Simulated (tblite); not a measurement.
Geometry relaxation, with input and output: C5H10O2 (part 1 of 2)

C5H10O2, SMILES CC1(C)OCCO1, computed with GFN2-xTB geometry optimisation, gas phase (tblite 0.8.0).

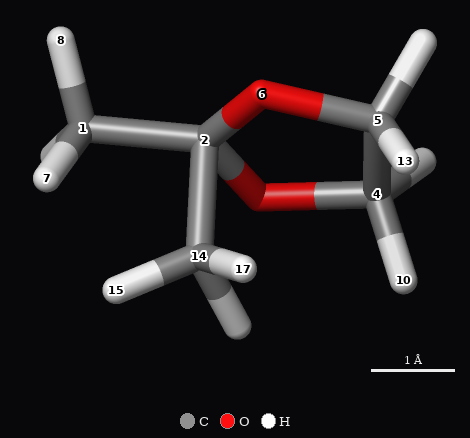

*The structure as given in the input (stick view, seen on its broad side; atoms are numbered from 1 in the order of the input).*

**Input**
```
{"job": {"kind": "relax", "xc": "GFN2-xTB", "basis": "xTB"}, "charge": 0, "multiplicity": 1}
C      2.110800     0.219600    -0.367700
C      0.651500     0.081800    -0.125200
O      0.198900    -0.952000     0.502600
C     -1.269400    -0.810800     0.570600
C     -1.534600     0.514900    -0.087200
O     -0.203000     0.943200    -0.486700
H      2.270800     0.039900    -1.446000
H      2.407800     1.272700    -0.157700
H      2.681100    -0.494000     0.235300
H     -1.706600    -1.697400     0.083600
H     -1.534300    -0.856300     1.649800
H     -1.953600     1.288000     0.557700
H     -2.136100     0.453800    -1.002200
C      0.450700    -0.929900    -1.251200
H      1.316900    -1.156400    -1.914700
H      0.104300    -1.978000    -0.953000
H     -0.333000    -0.672300    -2.028300
```

The first line tells a small driver script what to run in tblite; the rest is the geometry in Å.

Machine: 1 CPU thread, shared host.

Launch command:
```bash
OMP_NUM_THREADS=1 python <driver script> task.json out
```

**What the program printed**
```
step      E/eV     max force
  0    -645.29543   16.758
  1    -649.19162    5.927
  2    -650.16103    2.529
  3    -650.58304    1.782
  4    -650.84255    1.023
  5    -650.97799    0.806
  6    -651.08021    1.018
  7    -651.19635    0.930
  8    -651.26163    0.544
  9    -651.29292    0.441
 10    -651.31268    0.395
 11    -651.33877    0.521
 12    -651.37186    0.567
 13    -651.40271    0.441
 14    -651.42405    0.393
 15    -651.43919    0.252
 16    -651.45227    0.258
 17    -651.46375    0.252
 18    -651.47226    0.262
 19    -651.47837    0.229
 20    -651.48392    0.177
 21    -651.48946    0.177
 22    -651.49473    0.171
 23    -651.49960    0.197
 24    -651.50401    0.179
 25    -651.50788    0.133
 26    -651.51114    0.123
 27    -651.51404    0.121
 28    -651.51714    0.145
 29    -651.52057    0.132
 30    -651.52381    0.123
 31    -651.52644    0.129
 32    -651.52869    0.115
 33    -651.53088    0.142
 34    -651.53301    0.130
 35    -651.53480    0.093
 36    -651.53607    0.082
 37    -651.53694    0.068
 38    -651.53767    0.068
 39    -651.53843    0.075
 40    -651.53923    0.070
 41    -651.54003    0.070
 42    -651.54086    0.070
 43    -651.54184    0.076
 44    -651.54316    0.104
 45    -651.54486    0.127
 46    -651.54674    0.133
 47    -651.54893    0.106
 48    -651.55127    0.119
 49    -651.55387    0.113
 50    -651.55642    0.137
 51    -651.55876    0.132
 52    -651.56045    0.121
 53    -651.56286    0.091
 54    -651.56520    0.091
 55    -651.56646    0.094
 56    -651.56827    0.083
 57    -651.56951    0.093
 58    -651.57023    0.073
 59    -651.57054    0.047
 60    -651.57080    0.037
 61    -651.57100    0.035
 62    -651.57124    0.036
 63    -651.57153    0.041
 64    -651.57182    0.043
 65    -651.57213    0.048
 66    -651.57252    0.050
 67    -651.57300    0.052
 68    -651.57354    0.055
 69    -651.57415    0.070
 70    -651.57492    0.078
 71    -651.57612    0.090
 72    -651.57821    0.126
 73    -651.58092    0.199
 74    -651.58334    0.274
 75    -651.58862    0.247
 76    -651.59040    0.194
 77    -651.59667    0.198
 78    -651.59941    0.179
 79    -651.60459    0.135
 80    -651.60298    0.424
 81    -651.60922    0.100
 82    -651.61117    0.101
 83    -651.61054    0.441
 84    -651.61767    0.070
 85    -651.61920    0.058
 86    -651.62007    0.219
 87    -651.62157    0.065
 88    -651.62245    0.065
 89    -651.62571    0.134
 90    -651.62664    0.079
 91    -651.62731    0.081
 92    -651.62783    0.042
 93    -651.62805    0.033
 94    -651.62821    0.035
 95    -651.62831    0.025
 96    -651.62836    0.011
 97    -651.62838    0.015
 98    -651.62839    0.013
 99    -651.62841    0.011
100    -651.62843    0.008
```

**Trajectory as extended XYZ (Å, eV, eV/Å), 28 of the 101 frames kept, from step=0 to step=100**
```
17
Properties=species:S:1:pos:R:3:forces:R:3 step=0 energy=-645.29543
C     2.1108    0.2196   -0.3677    1.7920   2.6540   1.2220
C     0.6515    0.0818   -0.1252    4.1570  -4.5300  -7.2600
O     0.1989   -0.9520    0.5026   -4.8960  -2.7820  15.7840
C    -1.2694   -0.8108    0.5706    1.2990  -0.9260   1.3950
C    -1.5346    0.5149   -0.0872    0.7570   0.6190  -0.7690
O    -0.2030    0.9432   -0.4867   -4.8820   7.4150   0.7440
H     2.2708    0.0399   -1.4460    0.7780   0.6520   0.8310
H     2.4078    1.2727   -0.1577    0.2640  -0.6200   0.1910
H     2.6811   -0.4940    0.2353   -0.1920   0.3230  -0.1740
H    -1.7066   -1.6974    0.0836    0.0280   0.3120  -0.0920
H    -1.5343   -0.8563    1.6498   -0.0600   0.1660  -0.5010
H    -1.9536    1.2880    0.5577   -0.0330  -0.0830   0.1730
H    -2.1361    0.4538   -1.0022   -0.0160  -0.0970   0.1620
C     0.4507   -0.9299   -1.2512    0.1680  -3.9280 -10.1740
H     1.3169   -1.1564   -1.9147   -0.2660  -0.2640  -0.5010
H     0.1043   -1.9780   -0.9530    0.6560   0.7400  -1.3720
H    -0.3330   -0.6723   -2.0283    0.4460   0.3490   0.3400
17
Properties=species:S:1:pos:R:3:forces:R:3 step=4 energy=-650.84255
C     2.1252    0.2602   -0.3524   -0.1640  -0.1170   0.0470
C     0.6308   -0.1270   -0.3241    0.4330   0.6860   0.6240
O     0.1567   -0.8232    0.8428    0.0600   0.3250  -0.9100
C    -1.2478   -0.8191    0.6481    0.0320   0.5230   0.2890
C    -1.5100    0.5421   -0.0889    0.0260  -0.1560   0.2920
O    -0.2144    1.0208   -0.3901    0.1000  -0.5860  -0.1390
H     2.3631    0.1025   -1.3959    0.6840   0.3840  -0.0170
H     2.4184    1.2879   -0.1147   -0.5760  -0.3630   0.3920
H     2.6824   -0.4662    0.2377   -0.0620   0.2360   0.0960
H    -1.6896   -1.6697    0.0801    0.5920   0.3180   0.2260
H    -1.6052   -0.8439    1.6644   -0.6540   0.0560   0.2940
H    -1.9717    1.2742    0.5704   -0.1210   0.0680   0.0780
H    -2.1398    0.4351   -0.9918    0.2790  -0.1090   0.2260
C     0.4137   -1.0727   -1.4943    0.0140   0.1090   0.1870
H     1.3550   -1.2014   -2.0052   -0.3390  -0.3190  -0.5690
H     0.1256   -1.9857   -1.0130   -0.2070  -0.7750  -0.4890
H    -0.3700   -0.6470   -2.0935   -0.0970  -0.2810  -0.6260
17
Properties=species:S:1:pos:R:3:forces:R:3 step=7 energy=-651.19635
C     2.1157    0.2533   -0.3521    0.2710   0.0530  -0.0420
C     0.6415   -0.1305   -0.3318   -0.2560  -0.2340  -0.5010
O     0.1726   -0.7590    0.8389    0.0220  -0.7710   0.5190
C    -1.2417   -0.7680    0.7054    0.1760  -0.1380   0.1170
C    -1.5026    0.5429   -0.0538    0.0560   0.3030  -0.0400
O    -0.2004    0.9924   -0.3903   -0.3280   0.6610  -0.5090
H     2.4713    0.1684   -1.3776    0.0490   0.0780   0.0880
H     2.3480    1.2638   -0.0452   -0.4080   0.1550   0.3630
H     2.6794   -0.4372    0.2575    0.0170  -0.1590   0.2020
H    -1.6099   -1.6213    0.1105    0.2200   0.0230   0.1640
H    -1.6981   -0.8288    1.6995    0.2350   0.1810  -0.1380
H    -1.9880    1.2808    0.5820    0.0970   0.2300   0.0130
H    -2.1081    0.4129   -0.9607    0.0240  -0.1210   0.0880
C     0.3985   -1.0986   -1.5254   -0.0590  -0.1690  -0.1260
H     1.3178   -1.2524   -2.0988   -0.4020   0.0300   0.0390
H     0.1082   -2.0683   -1.0982   -0.0340   0.2630  -0.4380
H    -0.3821   -0.6837   -2.1804    0.3190  -0.3850   0.2010
17
Properties=species:S:1:pos:R:3:forces:R:3 step=11 energy=-651.33877
C     2.1167    0.2541   -0.3403   -0.1750  -0.0280   0.1320
C     0.6307   -0.1532   -0.3700    0.1800   0.0760   0.1880
O     0.1939   -0.7837    0.8459    0.0740   0.2840  -0.4310
C    -1.2115   -0.7491    0.7337   -0.0440   0.0800  -0.1370
C    -1.4890    0.5711   -0.0415    0.0060  -0.1790  -0.0240
O    -0.2067    1.0044   -0.4443    0.1800  -0.4010   0.0060
H     2.5256    0.2133   -1.3508   -0.0810   0.0930   0.1800
H     2.2511    1.2660    0.0384   -0.1960  -0.1270   0.0890
H     2.6711   -0.4412    0.2884   -0.1480   0.0450  -0.0180
H    -1.5555   -1.6071    0.1430   -0.1180  -0.0400   0.0370
H    -1.6967   -0.7912    1.7076    0.2850   0.1100   0.1180
H    -1.9755    1.3231    0.5871    0.2390   0.0540  -0.1130
H    -2.1028    0.3841   -0.9318   -0.1410   0.0110   0.1020
C     0.3863   -1.1227   -1.5511    0.0510   0.0820  -0.0100
H     1.2745   -1.2703   -2.1433    0.2860   0.0350  -0.0820
H     0.0857   -2.0912   -1.1821   -0.0950  -0.2320   0.1150
H    -0.3755   -0.7396   -2.2094   -0.3040   0.1390  -0.1520
17
Properties=species:S:1:pos:R:3:forces:R:3 step=15 energy=-651.43919
C     2.0878    0.2563   -0.2976    0.0430  -0.0220  -0.0840
C     0.6379   -0.1851   -0.4076   -0.1190  -0.0200  -0.1940
O     0.2223   -0.7815    0.7982   -0.1110  -0.1540   0.1240
C    -1.1824   -0.7328    0.7311   -0.0410  -0.0220   0.1490
C    -1.4687    0.5712   -0.0503   -0.0140  -0.0590  -0.0630
O    -0.1928    0.9608   -0.5116   -0.1620   0.1330  -0.1400
H     2.5403    0.2750   -1.2819    0.0710   0.1690  -0.0360
H     2.1159    1.2500    0.1419    0.0680  -0.0880   0.0310
H     2.6297   -0.4488    0.3229   -0.0240   0.0030   0.0900
H    -1.5501   -1.6126    0.1833   -0.1690   0.1080   0.1030
H    -1.5927   -0.7242    1.7353    0.0360  -0.0370   0.1680
H    -1.8916    1.3784    0.5607    0.1730  -0.1590  -0.0510
H    -2.1437    0.3620   -0.8876   -0.0620   0.1110  -0.0650
C     0.3810   -1.1470   -1.5985    0.0060  -0.0480  -0.0440
H     1.2891   -1.2674   -2.1828   -0.1230  -0.0470  -0.0370
H     0.0565   -2.1237   -1.2369    0.2160   0.0550   0.0130
H    -0.4157   -0.7639   -2.2390    0.2100   0.0770   0.0340
17
Properties=species:S:1:pos:R:3:forces:R:3 step=19 energy=-651.47837
C     2.0751    0.2533   -0.2892   -0.0020   0.0340   0.0260
C     0.6299   -0.1997   -0.4437    0.0770  -0.0250   0.0820
O     0.2218   -0.7959    0.7750    0.0100   0.0020  -0.0960
C    -1.1800   -0.7243    0.7541   -0.0360   0.0280  -0.0520
C    -1.4657    0.5590   -0.0645   -0.0550   0.0750   0.0600
O    -0.2075    0.9404   -0.5702    0.0230  -0.1500  -0.0240
H     2.5643    0.3404   -1.2529    0.0220   0.0120   0.0150
H     2.0637    1.2225    0.1987    0.0700   0.0550   0.0190
H     2.6011   -0.4508    0.3497   -0.0090  -0.0440  -0.1200
H    -1.5876   -1.5970    0.2284   -0.1540  -0.0430   0.1300
H    -1.5383   -0.6969    1.7829   -0.0250   0.0440  -0.0540
H    -1.8244    1.3825    0.5463   -0.1480   0.1040   0.1400
H    -2.1772    0.3711   -0.8774   -0.0150  -0.0190   0.0150
C     0.3845   -1.1621   -1.6253    0.0980   0.0160  -0.0020
H     1.2821   -1.2775   -2.2174    0.0940  -0.0240  -0.0890
H     0.0829   -2.1392   -1.2581    0.0410  -0.0270   0.0040
H    -0.4026   -0.7591   -2.2568    0.0110  -0.0390  -0.0540
17
Properties=species:S:1:pos:R:3:forces:R:3 step=22 energy=-651.49473
C     2.0736    0.2585   -0.2865    0.0290   0.0400   0.0230
C     0.6327   -0.2092   -0.4501    0.0010   0.1080  -0.0390
O     0.2168   -0.8100    0.7603   -0.0980  -0.0200  -0.0630
C    -1.1869   -0.7209    0.7570   -0.0760   0.0370  -0.0110
C    -1.4745    0.5661   -0.0630    0.0130  -0.0720   0.0670
O    -0.2164    0.9204   -0.5951   -0.0500   0.0960   0.1070
H     2.5736    0.3647   -1.2453   -0.0610  -0.0280   0.0550
H     2.0681    1.2225    0.2166    0.0070  -0.0350   0.0090
H     2.5927   -0.4612    0.3395    0.0510  -0.0220  -0.0880
H    -1.6346   -1.5973    0.2657    0.0050   0.0370   0.0390
H    -1.5239   -0.6830    1.7928   -0.0180   0.0980  -0.0180
H    -1.8241    1.3937    0.5634   -0.0030  -0.0780  -0.0920
H    -2.1930    0.3762   -0.8750    0.0190   0.0420   0.1650
C     0.4031   -1.1664   -1.6354    0.0590  -0.0470  -0.0700
H     1.2927   -1.2844   -2.2396    0.1350   0.0160  -0.0200
H     0.1080   -2.1412   -1.2608   -0.0090  -0.0840  -0.0330
H    -0.3856   -0.7616   -2.2651   -0.0050  -0.0860  -0.0310
17
Properties=species:S:1:pos:R:3:forces:R:3 step=26 energy=-651.51114
C     2.0659    0.2664   -0.2734   -0.0640  -0.0730  -0.0310
C     0.6289   -0.2119   -0.4758   -0.0570  -0.0720   0.0210
O     0.2020   -0.8327    0.7249    0.0430  -0.0360   0.0310
C    -1.1982   -0.7090    0.7675    0.0490  -0.0130   0.0500
C    -1.4781    0.5665   -0.0532   -0.0070   0.0400  -0.0400
O    -0.2318    0.9093   -0.6188    0.0430  -0.0100   0.0260
H     2.5803    0.4060   -1.2172   -0.0600   0.0240  -0.0630
H     2.0476    1.2106    0.2644    0.0020  -0.0540   0.0210
H     2.5870   -0.4787    0.3200    0.0190  -0.0010  -0.0120
H    -1.6862   -1.5880    0.3237    0.0100   0.0350  -0.0370
H    -1.4965   -0.6318    1.8125   -0.0090   0.0530   0.0380
H    -1.8087    1.4032    0.5642   -0.0090   0.0330   0.0440
H    -2.2201    0.3847   -0.8364   -0.0690  -0.0160  -0.0600
C     0.4329   -1.1830   -1.6669   -0.0210   0.0540   0.0330
H     1.3268   -1.2903   -2.2747    0.0010   0.0510   0.1120
H     0.1379   -2.1619   -1.2896    0.0990   0.0520  -0.0520
H    -0.3674   -0.7925   -2.2915    0.0290  -0.0670  -0.0820
17
Properties=species:S:1:pos:R:3:forces:R:3 step=30 energy=-651.52381
C     2.0518    0.2568   -0.2745    0.0670   0.0260  -0.0100
C     0.6156   -0.2211   -0.4831    0.0550   0.0150   0.0450
O     0.1900   -0.8618    0.7080   -0.0530   0.0730   0.0390
C    -1.2049   -0.7010    0.7821   -0.0630   0.0680  -0.0240
C    -1.4863    0.5719   -0.0503   -0.0170  -0.0080   0.0540
O    -0.2390    0.9042   -0.6185   -0.0450  -0.0640  -0.0410
H     2.5542    0.4327   -1.2199   -0.0670   0.0110  -0.0420
H     2.0464    1.1842    0.2934   -0.0640  -0.0540   0.0130
H     2.5928   -0.4962    0.2908   -0.0290  -0.0490  -0.0370
H    -1.7259   -1.5704    0.3563    0.0260   0.0200   0.0430
H    -1.4820   -0.5824    1.8312    0.0200  -0.0620  -0.0160
H    -1.8062    1.4101    0.5731    0.0020   0.0300  -0.0020
H    -2.2507    0.3923   -0.8196    0.1230  -0.0050  -0.0070
C     0.4542   -1.1810   -1.6819   -0.0080  -0.0530  -0.0260
H     1.3653   -1.2725   -2.2621    0.0490   0.0990   0.0090
H     0.1903   -2.1671   -1.3140   -0.0030  -0.0990   0.0440
H    -0.3433   -0.8319   -2.3314    0.0050   0.0530  -0.0410
17
Properties=species:S:1:pos:R:3:forces:R:3 step=33 energy=-651.53088
C     2.0469    0.2518   -0.2758   -0.0770  -0.0210   0.0080
C     0.6108   -0.2310   -0.4866   -0.0760  -0.0030  -0.0670
O     0.1790   -0.8678    0.7028   -0.0100   0.0230   0.0230
C    -1.2141   -0.6871    0.7925    0.0310  -0.0400   0.0460
C    -1.4921    0.5766   -0.0435    0.0460   0.0330  -0.0180
O    -0.2478    0.8896   -0.6303   -0.0110   0.0800  -0.0470
H     2.5334    0.4584   -1.2239   -0.0410   0.0070   0.0250
H     2.0302    1.1594    0.3208   -0.0190  -0.0010   0.0100
H     2.5900   -0.5139    0.2696    0.0160  -0.0410  -0.0750
H    -1.7484   -1.5557    0.3862    0.0010  -0.0150   0.0170
H    -1.4677   -0.5582    1.8456   -0.0170  -0.0510   0.0130
H    -1.7997    1.4222    0.5786    0.0150   0.0100  -0.0600
H    -2.2559    0.3950   -0.8109    0.0480   0.0130   0.0070
C     0.4663   -1.1889   -1.6955    0.0440  -0.0320   0.0410
H     1.3930   -1.2495   -2.2576   -0.0160   0.0340  -0.0070
H     0.2244   -2.1842   -1.3288   -0.0140   0.0040  -0.0320
H    -0.3260   -0.8499   -2.3636    0.0810  -0.0010   0.1170
17
Properties=species:S:1:pos:R:3:forces:R:3 step=37 energy=-651.53694
C     2.0283    0.2446   -0.2736    0.0210   0.0200  -0.0030
C     0.5975   -0.2402   -0.4982    0.0450  -0.0040   0.0510
O     0.1667   -0.8763    0.6918    0.0140  -0.0080   0.0110
C    -1.2193   -0.6761    0.8077   -0.0050   0.0280  -0.0150
C    -1.4918    0.5842   -0.0405   -0.0190  -0.0120  -0.0110
O    -0.2581    0.8808   -0.6546    0.0200  -0.0470   0.0260
H     2.5022    0.4913   -1.2180   -0.0120   0.0370   0.0160
H     2.0061    1.1295    0.3565    0.0110  -0.0250   0.0200
H     2.5855   -0.5396    0.2314   -0.0120  -0.0010  -0.0580
H    -1.7774   -1.5422    0.4259    0.0240   0.0140  -0.0080
H    -1.4477   -0.5360    1.8655   -0.0310  -0.0070   0.0020
H    -1.7846    1.4403    0.5724    0.0040   0.0260  -0.0230
H    -2.2618    0.4010   -0.7981   -0.0400  -0.0040  -0.0130
C     0.4895   -1.1998   -1.7041    0.0010   0.0180   0.0030
H     1.4230   -1.2221   -2.2560    0.0040  -0.0480  -0.0120
H     0.2608   -2.2022   -1.3512    0.0240  -0.0010  -0.0080
H    -0.2967   -0.8702   -2.3776   -0.0480   0.0140   0.0210
17
Properties=species:S:1:pos:R:3:forces:R:3 step=41 energy=-651.54003
C     2.0220    0.2442   -0.2733    0.0240  -0.0120   0.0110
C     0.5966   -0.2482   -0.4963   -0.0220   0.0040  -0.0290
O     0.1625   -0.8797    0.6944   -0.0210  -0.0010   0.0080
C    -1.2226   -0.6656    0.8171   -0.0080  -0.0310  -0.0050
C    -1.4945    0.5874   -0.0413    0.0060   0.0010   0.0050
O    -0.2600    0.8692   -0.6609   -0.0250   0.0310  -0.0290
H     2.4843    0.5228   -1.2129   -0.0090   0.0580  -0.0350
H     1.9982    1.1074    0.3839    0.0320  -0.0040   0.0550
H     2.5850   -0.5557    0.1942    0.0650  -0.0220   0.0130
H    -1.7847   -1.5309    0.4436   -0.0070  -0.0240  -0.0370
H    -1.4506   -0.5262    1.8763    0.0140   0.0390  -0.0340
H    -1.7772    1.4554    0.5611    0.0010  -0.0110  -0.0150
H    -2.2722    0.4029   -0.7937    0.0210  -0.0090   0.0190
C     0.5021   -1.2042   -1.7080   -0.0210  -0.0220   0.0070
H     1.4370   -1.2204   -2.2601   -0.0330   0.0140   0.0040
H     0.2869   -2.2132   -1.3672   -0.0110  -0.0080   0.0400
H    -0.2906   -0.8784   -2.3772   -0.0050  -0.0010   0.0210
17
Properties=species:S:1:pos:R:3:forces:R:3 step=44 energy=-651.54316
C     2.0256    0.2443   -0.2713   -0.0530  -0.0250  -0.0170
C     0.5981   -0.2505   -0.4925   -0.0220  -0.0150  -0.0100
O     0.1588   -0.8800    0.6999    0.0530   0.0600  -0.0660
C    -1.2259   -0.6641    0.8166    0.0180  -0.0020  -0.0260
C    -1.4954    0.5871   -0.0444    0.0270   0.0130  -0.0230
O    -0.2623    0.8642   -0.6676    0.0640  -0.0080  -0.0220
H     2.4657    0.5555   -1.2146   -0.0140   0.0150   0.0680
H     2.0026    1.0900    0.4110    0.0510  -0.0600   0.0190
H     2.5976   -0.5698    0.1656    0.0390   0.0670  -0.0340
H    -1.7833   -1.5306    0.4395   -0.0360  -0.0180  -0.0120
H    -1.4530   -0.5195    1.8735   -0.0290   0.0180   0.0150
H    -1.7706    1.4653    0.5442   -0.0320  -0.0180   0.0670
H    -2.2761    0.4011   -0.7914    0.0030  -0.0190  -0.0270
C     0.5037   -1.2084   -1.7036   -0.0150  -0.0020   0.0470
H     1.4360   -1.2209   -2.2602   -0.0410   0.0370  -0.0110
H     0.2975   -2.2201   -1.3643   -0.0330   0.0110   0.0410
H    -0.2968   -0.8769   -2.3609    0.0200  -0.0540  -0.0100
17
Properties=species:S:1:pos:R:3:forces:R:3 step=48 energy=-651.55127
C     2.0333    0.2388   -0.2780    0.0980   0.0620   0.0280
C     0.6019   -0.2502   -0.4735    0.0540   0.0530   0.0090
O     0.1604   -0.8560    0.7242   -0.0380  -0.0200   0.0640
C    -1.2315   -0.6636    0.8063   -0.0010   0.0230  -0.0010
C    -1.4927    0.5908   -0.0545   -0.0110  -0.0060  -0.0360
O    -0.2502    0.8696   -0.6613   -0.0350   0.0440   0.0190
H     2.4210    0.6099   -1.2233    0.0030  -0.0010   0.0670
H     2.0513    1.0458    0.4515   -0.0470  -0.0570  -0.0110
H     2.6486   -0.5803    0.0875   -0.0660   0.0200  -0.0760
H    -1.7667   -1.5352    0.4021    0.0090   0.0430   0.0420
H    -1.4999   -0.5223    1.8556    0.0410  -0.0420  -0.0340
H    -1.7895    1.4682    0.5296    0.0460  -0.0830   0.0200
H    -2.2646    0.3910   -0.8076    0.0220   0.0350  -0.0630
C     0.4953   -1.2145   -1.6742    0.0020  -0.0020  -0.0400
H     1.4150   -1.2127   -2.2503    0.0060  -0.0070   0.0030
H     0.3024   -2.2280   -1.3329   -0.0250   0.0190   0.0390
H    -0.3120   -0.8843   -2.3216   -0.0590  -0.0810  -0.0270
```

The GFN2-xTB geometry optimisation behind this (17 atoms in its input) took 0.6 s (wall time) on one thread of Intel Xeon 6975P-C. The machine was shared with other jobs.
